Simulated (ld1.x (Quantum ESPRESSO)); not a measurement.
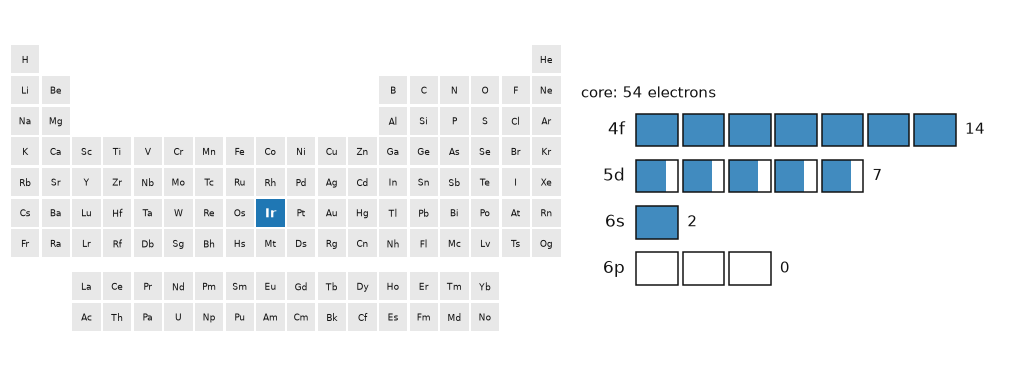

Left, the place of iridium in the periodic table; right, the valence shells of the reference configuration: a box for each of the 2l + 1 orbitals, shaded by the share of the shell that is filled, with the electron count at the right. The shells are those of the unaltered input.

Ir: pseudopotential generation

Iridium (Ir, Z = 77), core [Xe], reference valence 4f14 5d7 6s2 6p0, valence charge 23. (This line and the method describe the unaltered input from which the odd one was made.) Level asked for: TM potential, PBE, scalar-relativistic, made with ld1.x (Quantum ESPRESSO) 7.5.

## Input file
```
 &input
   title='Ir', zed=77., rel=1, dft='PBE', iswitch=3,
   config='[Xe] 4f14 5d7 6s2 6p0',
   nld=4, rlderiv=4.10, eminld=-7.0, emaxld=5.0, deld=0.02
 /
 &inputp
   pseudotype=2, tm=.true., lloc=-2, rcloc=1.20,
   nlcc=.false.,
   file_pseudopw='Ir.UPF', file_wfcaegen='ae.wfc', file_wfcncgen='nc.wfc', file_beta='beta', file_chi='chi'
 /
4
6S  1  0   2.00   0.00  2.35  2.35  0.0
6P  2  1   0.00   0.00  3.80  3.80  0.0
5D  3  2   8.00   0.00  1.40  1.40  0.0
4F  4  3  14.00   0.00  1.05  1.05  0.0
 &test
   configts(1)='4f14 5d7 6s2 6p0'
 /
```

Hardware: 1 CPU thread, shared host.

Launched with:
```bash
ld1.x < Ir.in > Ir.out
```

## Output
```
     Program LD1 v.7.5

 %%%%%%%%%%%%%%%%%%%%%%%%%%%%%%%%%%%%%%%%%%%%%%%%%%%%%%%%%%%%%%%%%%%%%%%%%%%%%%
     Error in routine ld1_setup (3):
     mismatched all-electron/pseudo occupations
 %%%%%%%%%%%%%%%%%%%%%%%%%%%%%%%%%%%%%%%%%%%%%%%%%%%%%%%%%%%%%%%%%%%%%%%%%%%%%%

     stopping ...
```

## What the run reported

| quantity | value |
| --- | --- |
| outcome | refused by the program |

## Diagnosis

This input holds a deliberate fault: occupation of 5D in the list raised by one against config. The generator stopped with the message “ld1_setup: mismatched all-electron/pseudo occupations”.

Run time: the calculation behind this lasted 0.02 s of wall time on one thread (processor not recorded).
